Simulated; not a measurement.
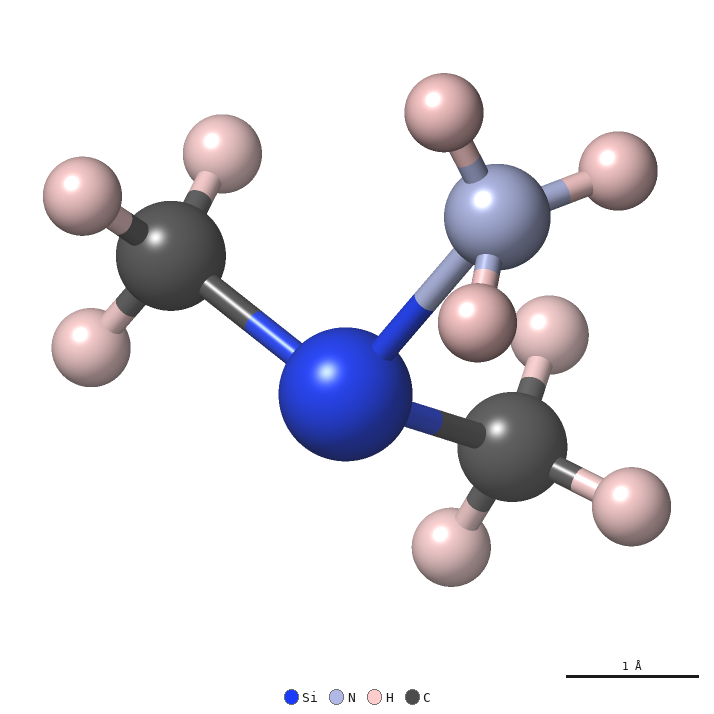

Starting geometry of the run.

Input:

```yaml
crystal:
  periodic: [false, false, false]
  atoms:
    - {symbol: Si, position_ang: [0.166955, -0.656980, -0.515507]}
    - {symbol: N, position_ang: [1.674438, 0.572355, 0.083653]}
    - {symbol: H, position_ang: [1.897007, 0.027576, -0.655130]}
    - {symbol: C, position_ang: [-0.594199, -1.257953, 1.090192]}
    - {symbol: C, position_ang: [-0.953078, 0.701703, -1.174022]}
    - {symbol: H, position_ang: [1.515051, 1.637956, 0.103244]}
    - {symbol: H, position_ang: [2.210171, 0.366639, 0.892755]}
    - {symbol: H, position_ang: [-0.953617, -0.457185, 1.736731]}
    - {symbol: H, position_ang: [-1.444260, -1.883226, 0.794693]}
    - {symbol: H, position_ang: [0.089206, -1.902686, 1.652101]}
    - {symbol: H, position_ang: [-1.283986, 1.419867, -0.419900]}
    - {symbol: H, position_ang: [-0.489269, 1.238595, -2.011351]}
    - {symbol: H, position_ang: [-1.834519, 0.193338, -1.577559]}
basis:
  gaussian: {orbitals: def2-TZVP}
hamiltonian: {xc: pbe0, dispersion: d4}
relax: {f_tol: 0.005, max_steps: 200}
```

What the program printed (its end):

```
mean field -11581.92648320 eV, -425.6279477460 hartree, gradient 1.2e-5 eV, S^2 0.000000; 1 other end points of the search recorded, 0 dependent functions left out
the calculation of the forces begins
reference -11581.92651548 eV, -425.6279489322 hartree; 21, 21 occupied and 163, 163 virtual orbitals, 1179 factors
Total energy: -11582.14636846 eV, -425.6360283800 hartree
Atom 0 at     0.190193    -0.861585    -0.671627 Å, force    -0.000234    -0.000429    -0.000022 eV/Å
Atom 1 at     1.575944     0.423564     0.077035 Å, force    -0.000383    -0.000461     0.000121 eV/Å
Atom 2 at     2.066849     0.882069    -0.683420 Å, force    -0.000097     0.000454    -0.000124 eV/Å
Atom 3 at    -0.566852    -1.127902     1.075365 Å, force    -0.000699    -0.000183    -0.000175 eV/Å
Atom 4 at    -0.918774     0.601016    -1.243357 Å, force    -0.000248     0.000456    -0.000116 eV/Å
Atom 5 at     1.158634     1.138720     0.671157 Å, force     0.000166     0.000107    -0.000048 eV/Å
Atom 6 at     2.261051    -0.089124     0.622294 Å, force     0.000430     0.000161     0.000039 eV/Å
Atom 7 at    -0.792170    -0.199230     1.618143 Å, force    -0.000008    -0.000057     0.000103 eV/Å
Atom 8 at    -1.515092    -1.664159     0.957702 Å, force     0.000275     0.000285    -0.000027 eV/Å
Atom 9 at     0.062633    -1.759328     1.710677 Å, force     0.000081     0.000047    -0.000067 eV/Å
Atom 10 at    -1.109500     1.355578    -0.467417 Å, force     0.000175    -0.000071    -0.000205 eV/Å
Atom 11 at    -0.519723     1.105062    -2.129518 Å, force    -0.000054    -0.000102     0.000198 eV/Å
Atom 12 at    -1.893292     0.195319    -1.537133 Å, force     0.000596    -0.000206     0.000324 eV/Å
Dipole moment:     0.610406     0.711788     0.438449 e Å
```

Cost: the PBE0-D4/def2-TZVP run behind this (13 atoms in its input) took 23 s of wall time on 4 threads (processor not recorded). The program was a development build.
